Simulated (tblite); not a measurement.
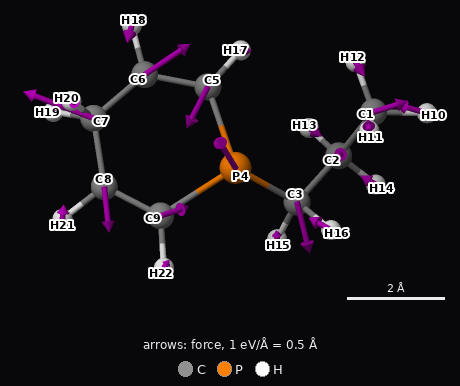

Starting geometry of C8H13P with the computed forces as purple arrows. Style: ball-and-stick. Shown at a tilt.

Theory: tblite, GFN2-xTB geometry optimisation, gas phase. 

### What follows when this structure is relaxed?

It isn't relaxed: the largest force vector, on C7, is 3.17 eV/Å. The final displacements have little in common with the starting forces (cosine between the two patterns 0.13). H12 moves most after the best rigid fit: 1.62 Å. Largest moves by element: H 1.62 Å, C 0.70 Å, P 0.55 Å. Among the contacts that change: C3–P4 1.813 → 1.872 Å, C1–H10 1.142 → 1.088 Å, C6–C7 1.448 → 1.501 Å, P4–C5 1.864 → 1.815 Å. Bond angles that change, for instance: C3–P4–C9 112.7° → 97.9°, C3–P4–C5 113.6° → 99.0°, C6–C7–C8 121.9° → 111.7°. Groups turn about C1–C2 by about 50°, C3–P4 by about 50°. Over 125 geometry steps the energy falls by 1.167 eV.

Cost: the GFN2-xTB geometry optimisation behind this (22 atoms in its input) took 1.1 s (wall time) on one thread of AMD EPYC 9R14, with a peak memory of 0.18 GiB. The host was shared with other jobs.
